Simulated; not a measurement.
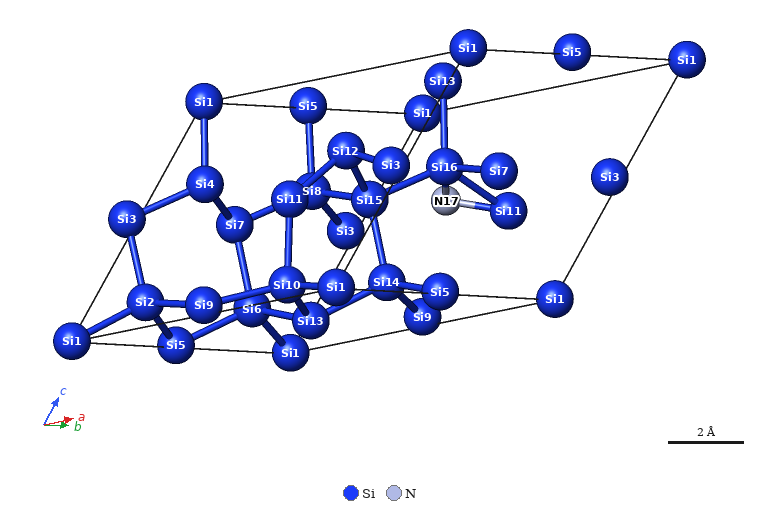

Figure 1. The starting structure (ball-and-stick view of the cell of the calculation, seen at an oblique angle; atoms are numbered from 1 in the order of the input). An atom can appear more than once, as a periodic image. Near neighbours in the periodic cell (some may lie outside the picture): Si has 4 Si at 2.28 to 2.52 Å; Si has 1 N at 1.73 to 1.77 Å and 3 Si at 2.28 to 2.48 Å; Si has 1 N at 1.83 Å and 4 Si at 2.33 to 2.52 Å; N has 3 Si at 1.73 to 1.83 Å.

Si₁₆N: molecular dynamics (part 1 of 3)

The run: molecular dynamics of Si₁₆N (defect cell, 17 atoms in the cell). Method and program: DFT PBEsol, scalar-relativistic, plane waves, PAW, PAW set soft_1, spin-polarised.

It belongs to a series of runs on one base structure; here: dynamics from the start. Figures and captions count atoms from 1; the log counts them from 0 in places.

The input:
```yaml
crystal:
  lattice:
    - [0.0, 5.43, 5.43]
    - [5.43, 0.0, 5.43]
    - [5.43, 5.43, 0.0]
  atoms:
    - { symbol: Si, position: [0.01809079, -0.01611823, -0.00084589] }
    - { symbol: Si, position: [0.11429205, 0.11511246, 0.14585607] }
    - { symbol: Si, position: [-0.03106197, -0.01966899, 0.51951715] }
    - { symbol: Si, position: [0.12768139, 0.07599412, 0.63425452] }
    - { symbol: Si, position: [-0.0132127, 0.48884472, 0.01338297] }
    - { symbol: Si, position: [0.10726005, 0.61148139, 0.14600013] }
    - { symbol: Si, position: [-0.02865455, 0.47080815, 0.51911957] }
    - { symbol: Si, position: [0.09239321, 0.60563552, 0.63953241] }
    - { symbol: Si, position: [0.487764, -0.00800634, 0.04465657] }
    - { symbol: Si, position: [0.65090579, 0.1427699, 0.10084431] }
    - { symbol: Si, position: [0.60069596, -0.00312994, 0.46176955] }
    - { symbol: Si, position: [0.60146794, 0.12635838, 0.6710759] }
    - { symbol: Si, position: [0.48126047, 0.51204978, 0.00684077] }
    - { symbol: Si, position: [0.61272178, 0.61935932, 0.1420486] }
    - { symbol: Si, position: [0.46775704, 0.49101901, 0.51432837] }
    - { symbol: Si, position: [0.57078351, 0.63661171, 0.63620853] }
    - { symbol: "N", position: [0.39388366, 0.90885193, 0.54680826] }
magnetization:
  spin_polarized: true
basis:
  ecutwfc: 420.0
kpoints:
  mp_grid: { grid: [2, 2, 2] }
hamiltonian:
  xc: pbesol
  pseudopotentials: { kind: paw, paw: { folder: soft_1 } }
scf:
  occupations: { method: fermi_dirac, width: 0.02 }
  lower_state_search: "off"
md:
  timestep: 1
  n_steps: 90
  ensemble: nvt_langevin
  temperature: 1200.0
  initial_velocities: maxwell_boltzmann
  seed: 934313
  friction: 0.01
```

Run on 1 thread of Arm Neoverse V1, 24 GiB of memory available, shared host.

Command:
```bash
dft run input.yaml --threads 1 --pin off --max-ram 3072MiB --backend cpu --events-out ev --progress --plain --runs-dir out
```

Log:
```
Warning: md: disabling space-group detection — thermal motion breaks the input geometry's symmetry, so no spatial operation reduces the k-mesh or symmetrises the density; time reversal is kept, so that k and −k are solved as one point where they differ and the mesh holds both, and exact exchange and, on two spinor components, a DFT+U term hold to it where the run has them: on two components no moment then forms, and a state that bears one, which a typed moment (crystal.atoms[].spin; refused beside efield: under a hybrid functional) reaches, can lie lower, under hf by electronvolts; crystal.symmetry.detect: false (a key that needs symmetry detection or time reversal refuses this as the deck is read) with time_reversal: false beside it drops time reversal too
Warning: [file] the record states the generating functional pbe (its physics header spells it `PBE`), which answers neither for hamiltonian.xc's functional nor for the pbesol family's — results may be inconsistent (PPs are generated against a specific XC)
Warning: [file] the record states the generating functional pbe (its physics header spells it `PBE`), which answers neither for hamiltonian.xc's functional nor for the pbesol family's — results may be inconsistent (PPs are generated against a specific XC)
Engine: dft, aarch64-unknown-linux-gnu
Pseudopotentials: kind: paw
Pseudopotential: Si, paw, valence charge 4, recommended cutoff 420 eV (normal), [file]
Pseudopotential: N, paw, valence charge 5, recommended cutoff 420 eV (normal), [file]
Functional definition: PBEsol
  exchange = pbesol_x
  correlation = pbesol_c
Crystal: 17 atoms, lattice volume = 320.206 Å³
Basis set: ecut = 420 eV, 6231 PW (Γ), exchange–correlation on 108×108×108 points (8 copies of the dense FFT grid, shifted against one another)
Bands: 52, of which v1, the nominal top of the filled ones, is band 35 counted from 1 (34 counted from 0)
Symmetry: 1 space group operations
k-points: 8
Non-local potential: Si, projectors of the file, l = 0: 2, l = 1: 2, l = 2: 1
Non-local potential: N, projectors of the file, l = 0: 2, l = 1: 2, l = 2: 1
PAW form: soft (Blöchl's): semilocal exchange-correlation on the pseudo side does not see the compensation charge
PAW frozen core: Si, regenerated for the run's functional, and the local potential with it (the file was generated under x = pbe(κ = 0.804, μ = 0.2195149727645171), c = pbe(β = 0.06672455060314922))
PAW frozen core: N, regenerated for the run's functional, and the local potential with it (the file was generated under x = pbe(κ = 0.804, μ = 0.2195149727645171), c = pbe(β = 0.06672455060314922))
PAW one-centre angular grid: Si, 110 points (default); XC on 64 Gauss nodes
PAW one-centre angular grid: N, 110 points (default); XC on 64 Gauss nodes
Initial density: superposition of atomic densities (chi_scale 0.1, normalization cell, long waves kept (reshape's long-wave potential 0.29 eV rms))
Initial wavefunctions: pseudopotential atomic-orbital guess
Functional: x = pbesol(κ = 0.804, μ = 0.12345679012345678), c = pbesol(β = 0.046)
SCF iter   1: F=—  HF=-10322.638677 eV  |F-HF|=—  |Δ(HF+E_count)|=         —  Δρ=2.47e-2 (↑2.47e-2 ↓2.47e-2)  dr2=9.30e0  dr2_m=0.00e0  M=0.000 μB ∫|m|=0.000 μB  β_m=0.30  ethr=3.10e-3  ⟨swp⟩=9.9  Hψ=2522  notcnv=0  defer=9
preconditioner: auto → Resta (q_TF=auto, 2.112 Å⁻¹)  ε∞=5.3  [insulator: Δε(μ)=0.070 eV  Ē_g=8.358 eV  σ=0.020 eV  W_gap=0.71  n_scr=58 (ndim 8)  ℏωp=17.2 eV  f_vac=0.000  D(μ)=3.37/eV (n_scr^D=14)  ε∞_Penn≈5.3]
spin=Collinear: Resta preconditioning applied to the charge; magnetization (m = ρ↑ − ρ↓) channel mixes plain (no charge-response kernel on spin).
SCF iter   2: F=—  HF=-10321.295590 eV  |F-HF|=—  |Δ(HF+E_count)|=    1.34e0  Δρ=1.82e-2 (↑1.82e-2 ↓1.82e-2)  dr2=4.74e0  dr2_m=0.00e0  M=0.000 μB ∫|m|=0.000 μB  β_m=0.65  ethr=3.10e-3  ⟨swp⟩=2.0  Hψ=501  notcnv=0  defer=57
SCF iter   3: F=—  HF=-10311.579552 eV  |F-HF|=—  |Δ(HF+E_count)|=    9.72e0  Δρ=2.01e-2 (↑1.50e-2 ↓2.01e-2)  dr2=1.17e0  dr2_m=7.76e-1  M=8.724 μB ∫|m|=8.724 μB  ethr=3.10e-3  ⟨swp⟩=3.1  Hψ=720  notcnv=0  defer=57
Mixer restart at iter 3: flushing history
SCF iter   4: F=—  HF=-10318.817224 eV  |F-HF|=—  |Δ(HF+E_count)|=         —  Δρ=1.46e-2 (↑1.46e-2 ↓1.42e-2)  dr2=1.32e-1  dr2_m=5.84e-1  M=0.895 μB ∫|m|=0.964 μB  β_m=0.65  ethr=1.69e-3  ⟨swp⟩=4.6  Hψ=1536  notcnv=0  defer=125
SCF iter   5: F=—  HF=-10319.726945 eV  |F-HF|=—  |Δ(HF+E_count)|=   9.10e-1  Δρ=6.98e-3 (↑5.50e-3 ↓6.98e-3)  dr2=5.45e-2  dr2_m=1.06e-1  M=0.446 μB ∫|m|=0.534 μB  β_m=0.82  ethr=1.91e-4  ⟨swp⟩=3.4  Hψ=1682  notcnv=0  defer=129
SCF iter   6: F=—  HF=-10319.943600 eV  |F-HF|=—  |Δ(HF+E_count)|=   2.17e-1  Δρ=3.68e-3 (↑3.68e-3 ↓2.50e-3)  dr2=1.25e-1  dr2_m=5.32e-3  M=0.243 μB ∫|m|=0.304 μB  β_m=0.71  ethr=7.89e-5  ⟨swp⟩=3.7  Hψ=1660  notcnv=0  defer=148
SCF iter   7: F=—  HF=-10319.927864 eV  |F-HF|=—  |Δ(HF+E_count)|=   1.57e-2  Δρ=6.62e-4 (↑5.56e-4 ↓6.62e-4)  dr2=9.12e-4  dr2_m=9.30e-4  M=0.209 μB ∫|m|=0.252 μB  β_m=0.83  ethr=7.89e-5  ⟨swp⟩=2.9  Hψ=1547  notcnv=0  defer=156
SCF iter   8: F=—  HF=-10319.930369 eV  |F-HF|=—  |Δ(HF+E_count)|=   2.50e-3  Δρ=2.79e-4 (↑2.61e-4 ↓2.79e-4)  dr2=1.45e-4  dr2_m=1.94e-4  M=0.178 μB ∫|m|=0.206 μB  β_m=0.92  ethr=1.32e-6  ⟨swp⟩=2.4  Hψ=1360  notcnv=0  defer=156
SCF iter   9: F=—  HF=-10319.931126 eV  |F-HF|=—  |Δ(HF+E_count)|=   7.57e-4  Δρ=1.36e-4 (↑1.36e-4 ↓1.28e-4)  dr2=2.64e-5  dr2_m=4.72e-5  M=0.139 μB ∫|m|=0.158 μB  β_m=0.96  ethr=2.10e-7  ⟨swp⟩=3.4  Hψ=1533  notcnv=0  defer=156
SCF iter  10: F=—  HF=-10319.931315 eV  |F-HF|=—  |Δ(HF+E_count)|=   1.89e-4  Δρ=7.95e-5 (↑7.95e-5 ↓7.91e-5)  dr2=7.14e-6  dr2_m=1.74e-5  M=0.109 μB ∫|m|=0.123 μB  β_m=0.98  ethr=3.82e-8  ⟨swp⟩=3.4  Hψ=1715  notcnv=0  defer=156
Mixer restart at iter 10: flushing history
SCF iter  11: F=—  HF=-10319.931545 eV  |F-HF|=—  |Δ(HF+E_count)|=         —  Δρ=2.05e-5 (↑2.05e-5 ↓2.05e-5)  dr2=1.01e-5  dr2_m=2.14e-13  M=-0.000 μB ∫|m|=0.000 μB  β_m=0.98  ethr=1.03e-8  ⟨swp⟩=6.5  Hψ=2950  notcnv=0  defer=156
SCF iter  12: F=—  HF=-10319.931545 eV  |F-HF|=—  |Δ(HF+E_count)|=   8.21e-7  Δρ=1.38e-5 (↑1.38e-5 ↓1.38e-5)  dr2=3.42e-6  dr2_m=2.57e-13  M=-0.000 μB ∫|m|=0.000 μB  β_m=0.86  ethr=1.03e-8  ⟨swp⟩=2.0  Hψ=1514  notcnv=0  defer=156
SCF iter  13: F=—  HF=-10319.931544 eV  |F-HF|=—  |Δ(HF+E_count)|=   3.98e-7  Δρ=8.23e-6 (↑8.22e-6 ↓8.23e-6)  dr2=1.08e-6  dr2_m=5.33e-14  M=-0.000 μB ∫|m|=0.000 μB  β_m=0.72  ethr=4.96e-9  ⟨swp⟩=2.0  Hψ=1230  notcnv=0  defer=156
SCF iter  14: F=-10319.931544 eV  HF=-10319.931544 eV  |F-HF|=6.49e-10  |Δ(HF+E_count)|=   1.58e-7  Δρ=1.40e-6 (↑1.40e-6 ↓1.40e-6)  dr2=5.52e-8  dr2_m=1.27e-14  M=-0.000 μB ∫|m|=0.000 μB  ethr=1.45e-10  ⟨swp⟩=3.2  Hψ=2979  notcnv=0
SCF 1 converged in 14 iterations: F = -10319.931544 eV  dr2 = 5.52e-8
  greatest PAW one-centre occupation: 0.803 electrons in one spin orbital (limit 2), on the N atom at site 16 (counted from 0), in its partial waves of l = 0
md step     0: t =     0.00 fs  T =  1129.4 K  F+E_penalty+E_count = -10319.93154401 eV  E_kin = 2.481792 eV  (14 SCF iters)
Initial density: handed on by an earlier stage of this run
Initial wavefunctions: those handed on with the density
iter 1 solved again at ethr=7.39e-6 eV; its pass at ethr=3.10e-3 eV (dr2=5.10e-3 eV) is discarded
SCF iter   1: F=—  HF=-10319.917708 eV  |F-HF|=—  |Δ(HF+E_count)|=         —  Δρ=7.23e-4 (↑7.23e-4 ↓7.23e-4)  dr2=6.36e-3  dr2_m=3.59e-14  M=-0.000 μB ∫|m|=0.000 μB  β_m=0.30  ethr=7.39e-6  ⟨swp⟩=6.5  Hψ=4358  notcnv=0  defer=2
preconditioner: auto → Kerker (q_TF=auto, 2.112 Å⁻¹)  [metal: Δε(μ)=0.019 eV  Ē_g=8.253 eV  σ=0.020 eV  W_gap=0.23  n_scr=58 (ndim 8)  ℏωp=17.2 eV  f_vac=0.000  D(μ)=5.98/eV (n_scr^D=26)]
spin=Collinear: Kerker preconditioning applied to the charge; magnetization (m = ρ↑ − ρ↓) channel mixes plain (no charge-response kernel on spin).
SCF iter   2: F=—  HF=-10319.916734 eV  |F-HF|=—  |Δ(HF+E_count)|=   9.74e-4  Δρ=4.81e-4 (↑4.81e-4 ↓4.81e-4)  dr2=2.77e-3  dr2_m=1.31e-13  M=-0.000 μB ∫|m|=0.000 μB  β_m=0.55  ethr=7.39e-6  ⟨swp⟩=1.1  Hψ=836  notcnv=0
SCF iter   3: F=—  HF=-10319.915969 eV  |F-HF|=—  |Δ(HF+E_count)|=   7.65e-4  Δρ=1.65e-4 (↑1.65e-4 ↓1.65e-4)  dr2=3.61e-4  dr2_m=4.62e-14  M=-0.000 μB ∫|m|=0.000 μB  β_m=0.54  ethr=4.01e-6  ⟨swp⟩=2.5  Hψ=1308  notcnv=0
SCF iter   4: F=—  HF=-10319.915890 eV  |F-HF|=—  |Δ(HF+E_count)|=   7.89e-5  Δρ=3.57e-5 (↑3.57e-5 ↓3.57e-5)  dr2=2.60e-5  dr2_m=4.86e-14  M=-0.000 μB ∫|m|=0.000 μB  β_m=0.77  ethr=5.23e-7  ⟨swp⟩=2.0  Hψ=1380  notcnv=0
SCF iter   5: F=—  HF=-10319.915848 eV  |F-HF|=—  |Δ(HF+E_count)|=   4.22e-5  Δρ=1.37e-5 (↑1.37e-5 ↓1.37e-5)  dr2=4.84e-6  dr2_m=6.78e-14  M=-0.000 μB ∫|m|=0.000 μB  β_m=0.86  ethr=3.77e-8  ⟨swp⟩=2.0  Hψ=1286  notcnv=0
SCF iter   6: F=—  HF=-10319.915847 eV  |F-HF|=—  |Δ(HF+E_count)|=   7.40e-7  Δρ=2.90e-6 (↑2.90e-6 ↓2.90e-6)  dr2=2.96e-7  dr2_m=1.97e-14  M=-0.000 μB ∫|m|=0.000 μB  β_m=0.93  ethr=7.01e-9  ⟨swp⟩=2.2  Hψ=1352  notcnv=0
SCF iter   7: F=-10319.915847 eV  HF=-10319.915847 eV  |F-HF|=9.57e-9  |Δ(HF+E_count)|=   2.78e-8  Δρ=1.03e-6 (↑1.03e-6 ↓1.03e-6)  dr2=2.00e-8  dr2_m=1.23e-14  M=-0.000 μB ∫|m|=0.000 μB  ethr=1.45e-10  ⟨swp⟩=4.2  Hψ=2465  notcnv=0
SCF 2 converged in 7 iterations: F = -10319.915847 eV  dr2 = 2.00e-8
[...]
md step     1: t =     1.00 fs  T =  1159.1 K  F+E_penalty+E_count = -10319.91584736 eV  E_kin = 2.547090 eV  (7 SCF iters)
[... from here on the SCF iterations and repeated set-up lines of each step are left out, up to the last step ...]
md step     2: t =     2.00 fs  T =  1138.9 K  F+E_penalty+E_count = -10319.87198233 eV  E_kin = 2.502710 eV  (7 SCF iters)
md step     3: t =     3.00 fs  T =  1134.3 K  F+E_penalty+E_count = -10319.80337360 eV  E_kin = 2.492591 eV  (7 SCF iters)
md step     4: t =     4.00 fs  T =  1121.0 K  F+E_penalty+E_count = -10319.71425330 eV  E_kin = 2.463350 eV  (7 SCF iters)
md step     5: t =     5.00 fs  T =  1030.7 K  F+E_penalty+E_count = -10319.61023824 eV  E_kin = 2.264883 eV  (7 SCF iters)
md step     6: t =     6.00 fs  T =  1017.5 K  F+E_penalty+E_count = -10319.49385304 eV  E_kin = 2.235811 eV  (6 SCF iters)
md step     7: t =     7.00 fs  T =   963.8 K  F+E_penalty+E_count = -10319.36802001 eV  E_kin = 2.117945 eV  (6 SCF iters)
md step     8: t =     8.00 fs  T =   890.5 K  F+E_penalty+E_count = -10319.23912677 eV  E_kin = 1.956812 eV  (6 SCF iters)
md step     9: t =     9.00 fs  T =   848.2 K  F+E_penalty+E_count = -10319.11480082 eV  E_kin = 1.863858 eV  (6 SCF iters)
md step    10: t =    10.00 fs  T =   782.5 K  F+E_penalty+E_count = -10318.99635485 eV  E_kin = 1.719384 eV  (6 SCF iters)
md step    11: t =    11.00 fs  T =   711.2 K  F+E_penalty+E_count = -10318.88385841 eV  E_kin = 1.562846 eV  (6 SCF iters)
md step    12: t =    12.00 fs  T =   674.5 K  F+E_penalty+E_count = -10318.77948916 eV  E_kin = 1.482147 eV  (6 SCF iters)
md step    13: t =    13.00 fs  T =   641.7 K  F+E_penalty+E_count = -10318.68827257 eV  E_kin = 1.410012 eV  (6 SCF iters)
md step    14: t =    14.00 fs  T =   618.2 K  F+E_penalty+E_count = -10318.61450471 eV  E_kin = 1.358539 eV  (6 SCF iters)
md step    15: t =    15.00 fs  T =   562.3 K  F+E_penalty+E_count = -10318.55791279 eV  E_kin = 1.235616 eV  (7 SCF iters)
md step    16: t =    16.00 fs  T =   507.9 K  F+E_penalty+E_count = -10318.51966441 eV  E_kin = 1.116122 eV  (7 SCF iters)
md step    17: t =    17.00 fs  T =   508.6 K  F+E_penalty+E_count = -10318.49654529 eV  E_kin = 1.117604 eV  (6 SCF iters)
md step    18: t =    18.00 fs  T =   501.7 K  F+E_penalty+E_count = -10318.48490153 eV  E_kin = 1.102500 eV  (6 SCF iters)
md step    19: t =    19.00 fs  T =   509.1 K  F+E_penalty+E_count = -10318.48396600 eV  E_kin = 1.118754 eV  (6 SCF iters)
md step    20: t =    20.00 fs  T =   537.0 K  F+E_penalty+E_count = -10318.49485875 eV  E_kin = 1.179966 eV  (6 SCF iters)
md step    21: t =    21.00 fs  T =   576.8 K  F+E_penalty+E_count = -10318.51881912 eV  E_kin = 1.267391 eV  (6 SCF iters)
md step    22: t =    22.00 fs  T =   549.0 K  F+E_penalty+E_count = -10318.55461868 eV  E_kin = 1.206469 eV  (6 SCF iters)
```

The PBEsol dynamics run behind this (17 atoms in its input) took 18 min of wall time on one thread of Arm Neoverse V1. The machine was shared, and the program was a development build.
